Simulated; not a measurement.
**CH3BS: density, localisation and related maps**

Input file:

```
crystal:
  periodic: [false, false, false]
  atoms:
    - { symbol: B, position_ang: [-0.5838, -0.2446, -0.4434] }
    - { symbol: C, position_ang: [0.5679, 0.2669, 0.4236] }
    - { symbol: S, position_ang: [1.4552, -0.686, 0.9583] }
    - { symbol: H, position_ang: [-0.7345, -1.3359, -0.6876] }
    - { symbol: H, position_ang: [-1.3769, 0.5931, -0.9173] }
    - { symbol: H, position_ang: [0.7142, 1.3424, 0.6202] }
basis:
  gaussian: { orbitals: "6-31G" }
hamiltonian:
  xc: b3lyp
relax:
  f_tol: 0.02
  max_steps: 50
output:
  orbitals: {}
```

Run with:

```sh
dft run input.yaml --threads 1 --pin off --max-ram 2048MiB --backend cpu --events-out ev --progress --plain --runs-dir out
```

The fields are those of the relaxed geometry.

Level of theory: RKS B3LYP/6-31G.

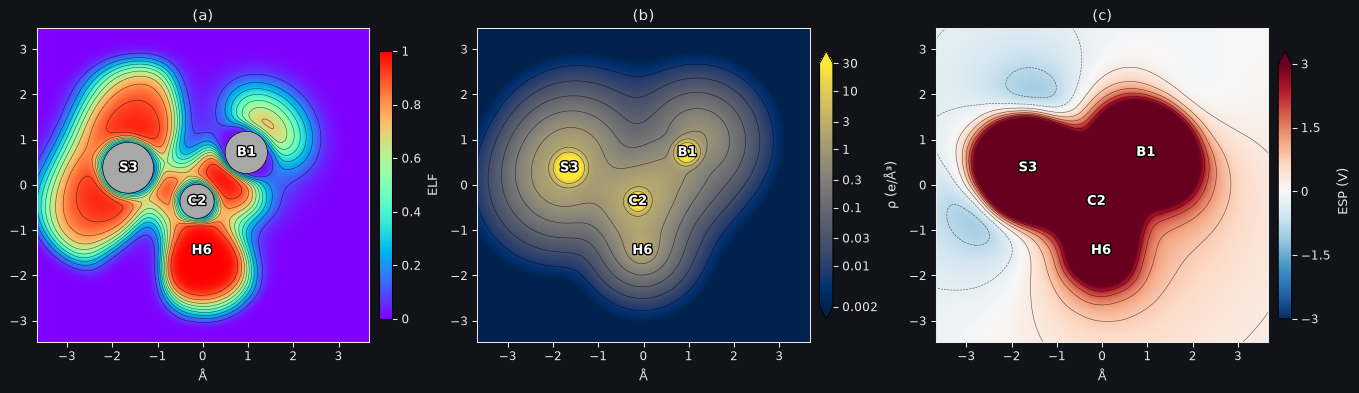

Figure 1. (a) ELF; (b) electron density; (c) molecular electrostatic potential on the plane of atoms B1, C2 and S3. Grey discs cover the atomic cores in the ELF map.

> What does the map show?

The section cuts through B, C, S and H sites. C–B (1.53 Å): ρ is about 1.5 e/Å³ halfway; the ELF peaks at about 0.95 between the atoms (localised, covalent bonding). C–S (1.69 Å): ρ at the midpoint is about 1.3 e/Å³; the ELF peaks at about 0.85 between the atoms (a covalent bond). C–H (1.09 Å): the density is about 1.9 e/Å³ at the midpoint; the ELF climbs to about 1 towards the hydrogen, as it does in any bond to H (an ordinary covalent bond to hydrogen). The ELF also peaks beside S3, away from the bonds: lone-pair regions. In this plane, outside the dense part of the molecule, the potential is most negative (−1.0 V) near S3.

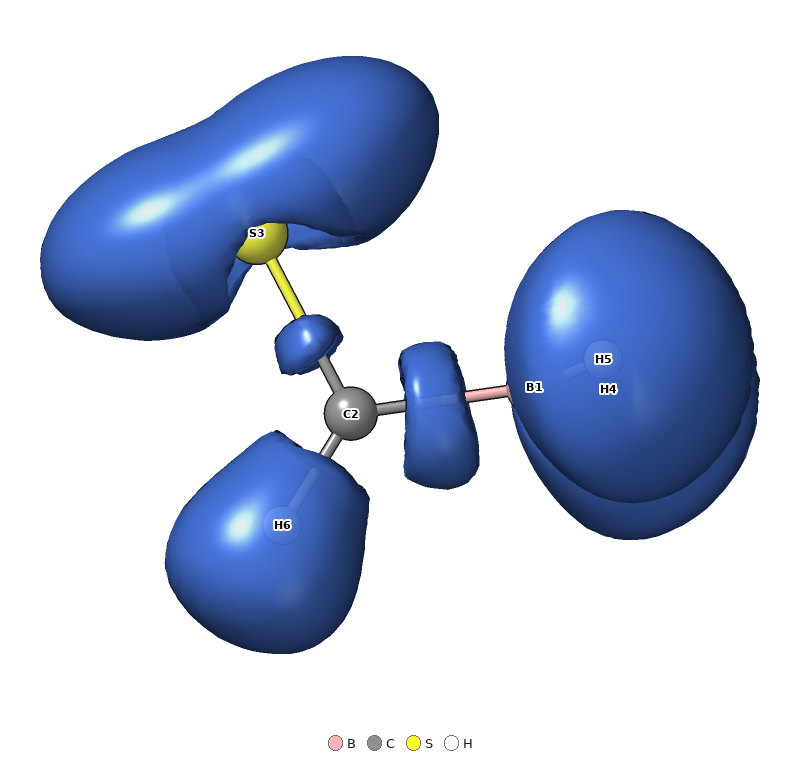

Figure 2. Isosurface of the electron localisation function at 0.8 (blue), seen across its widest extent. Core shells and regions of very low density are left out.

> What do the ELF domains correspond to?

At this value the surface marks out one region between bonded B–C atoms (shared pairs), one region between bonded C–S atoms (shared pairs), three regions around hydrogen nuclei and one ring or bowl of non-bonding electrons around S.

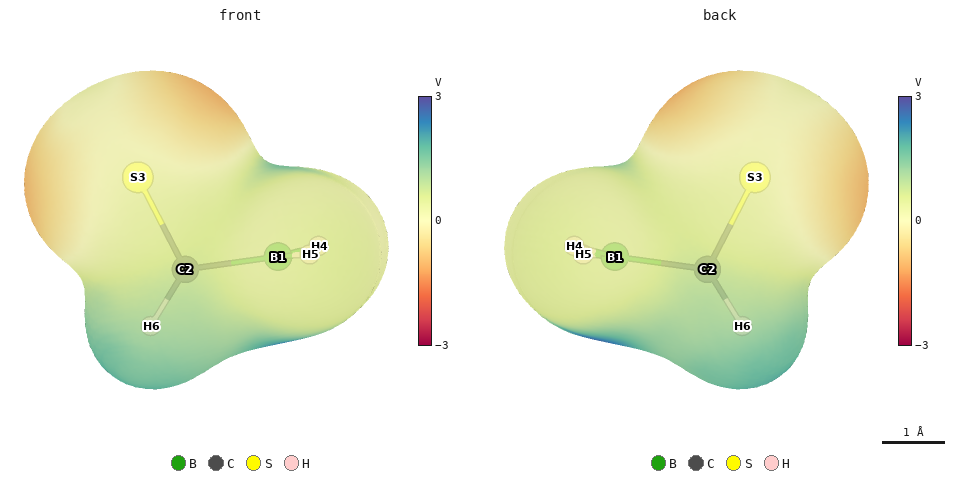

Figure 3. The molecular electrostatic potential painted on the density surface at 0.004 e/bohr³, seen from the front and from behind; the colour scale runs from red (negative) to blue (positive).

> Which sites attract a positive test charge, and which a negative one?

A positive charge is drawn to the negative regions and a negative charge to the positive ones. The most negative region (about −1.0 V) lies over S3, the most positive (about +2.4 V) over B1.

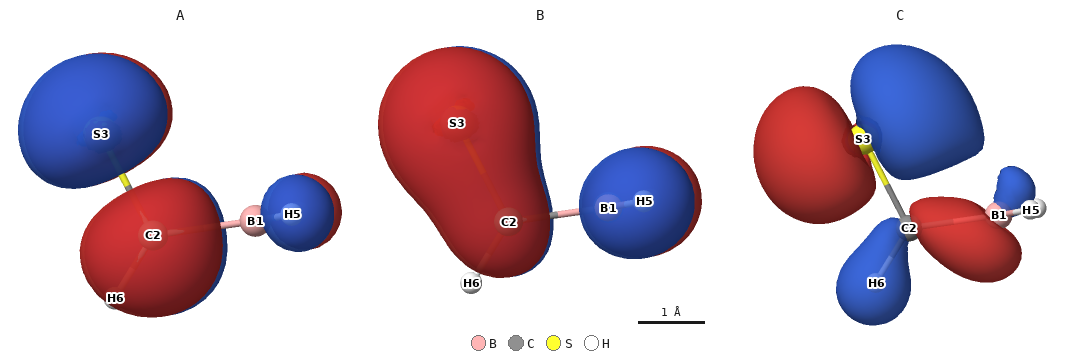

Figure 4. Three frontier orbitals at ±0.1 Å⁻³ᐟ² (blue and red are the two phases), in no order.

> Which picture is the HOMO−1, the HOMO and the LUMO?

B is the HOMO−1 (−8.15 eV). Its weight (Hirshfeld) is mainly on S3 (about 55 %), C2 (about 20 %), B1 (about 10 %), H4 (about 5 %) and H5 (about 5 %). C is the HOMO (−6.62 eV). Its weight (Hirshfeld) is mainly on S3 (about 80 %), C2 (about 10 %) and B1 (about 10 %); largely a lone pair of S3. A is the LUMO (−2.82 eV). It lies mainly on C2 (about 45 %) and S3 (about 40 %); π-antibonding (π*) across C2–S3.

> What is the HOMO–LUMO gap?

3.80 eV between the orbital energies.

Cost: the B3LYP/6-31G relaxation behind this (6 atoms in its input) took 17 s on one thread of Arm Neoverse V2, with a peak memory of 0.11 GiB. The host was shared with other jobs. The program was a development build.
